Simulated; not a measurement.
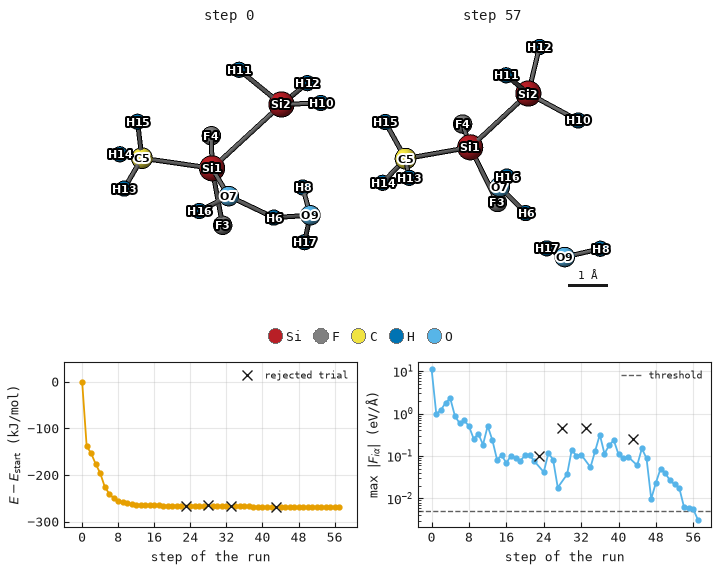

First and last geometry of a relaxation of CH10F2O2Si2 (started from a transition state, displaced along its imaginary mode), with the history of the run. The picture is a ball-and-stick view, seen at a tilt.

Level of theory: RKS PBE0-D4/def2-TZVP. Set-up: force threshold 0.005 eV/Å; at most 200 steps.

Read the history and describe the run.

Answer. It converged. The energy falls by 268.9 kJ/mol in 53 accepted moves (57 points after the start). The largest force component goes from 11 to 0.0031 eV/Å. The line search rejected the trial steps at points 23, 28, 33, 43 of the run, counted from 0. The atom that moves furthest after the best rigid fit is H8 (1.84 Å). By element the largest moves are H 1.84 Å, O 1.11 Å, Si 0.86 Å, F 0.83 Å, C 0.34 Å. Near-neighbour distances that change, for instance: Si1–O7 1.856 → 2.993 Å, H6–O9 1.154 → 1.820 Å, H6–O7 1.313 → 0.976 Å, H8–O9 0.814 → 0.960 Å. Bonds break, among them: H6–O9 (1.15 → 1.82 Å), Si1–O7 (1.86 → 2.99 Å). Among the angles between lasting bonds that change: Si2–Si1–F4 78.3° → 107.6°, Si1–Si2–H11 84.8° → 111.2°, Si1–Si2–H10 128.2° → 110.9°. The run took about 250 s of wall time on a shared GPU.

```
step  E − E(0), kJ/mol  largest force component, eV/Å  note
   0              0.00                        11.0834      
   1           -138.06                         0.9813      
   2           -153.42                         1.2166      
   3           -176.17                         1.8154      
   4           -195.63                         2.2726      
   5           -224.62                         0.8703      
   6           -239.97                         0.5922      
   7           -249.74                         0.6930      
   8           -255.30                         0.5018      
   9           -257.59                         0.2547      
  10           -259.90                         0.3327      
  12           -263.21                         0.5090      
  15           -264.83                         0.1035      
  17           -265.11                         0.1021      
  20           -265.29                         0.1033      
  22           -265.38                         0.0753      
  25           -265.50                         0.1175      
  27           -265.67                         0.0181      
  30           -265.84                         0.1411      
  32           -266.20                         0.1082      
  35           -266.58                         0.1312      
  37           -267.14                         0.1132      
  40           -268.11                         0.1096      
  42           -268.57                         0.0972      
  45           -268.72                         0.1508      
  47           -268.83                         0.0098      
  50           -268.88                         0.0398      
  52           -268.89                         0.0214      
  55           -268.90                         0.0061      
  57           -268.90                         0.0031
```

Hardware: one NVIDIA H100 GPU, with 4 threads of AMD EPYC 7R13. The host and GPU were shared, and the program was a development build.
